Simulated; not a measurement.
# The band structure of 2H-ZrCl₂ 6 layers, 2H (AA')

2H-ZrCl₂ 6 layers, 2H (AA'); a = 3.374 Å in the plane. These bands were calculated with the PBE functional (a plane-wave cutoff of 420 eV and 18 × 18 × 1 k-points). Zero is the top of the valence band.

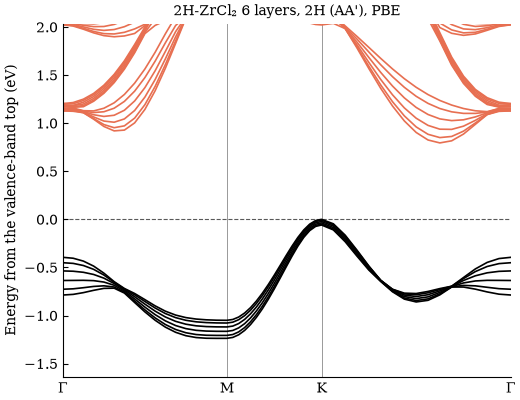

**Where on the path is the highest filled state?** At K.

**Where is the bottom of the conduction band?** Between Γ and K (about 38 % of the way from Γ).

**Is the gap on this path direct, and how large is it?** Indirect, 0.79 eV; the smallest vertical gap is 1.49 eV.

Gaps from PBE tend to fall short of measured ones, often by a third or more.

The run (SCF, bands and DOS, PBE-D3(BJ), ZrCl2, 18 atoms, k-mesh 18×18×1, cutoff 420 eV) took 3.9 min on 4 threads of Arm Neoverse N1, shared host.
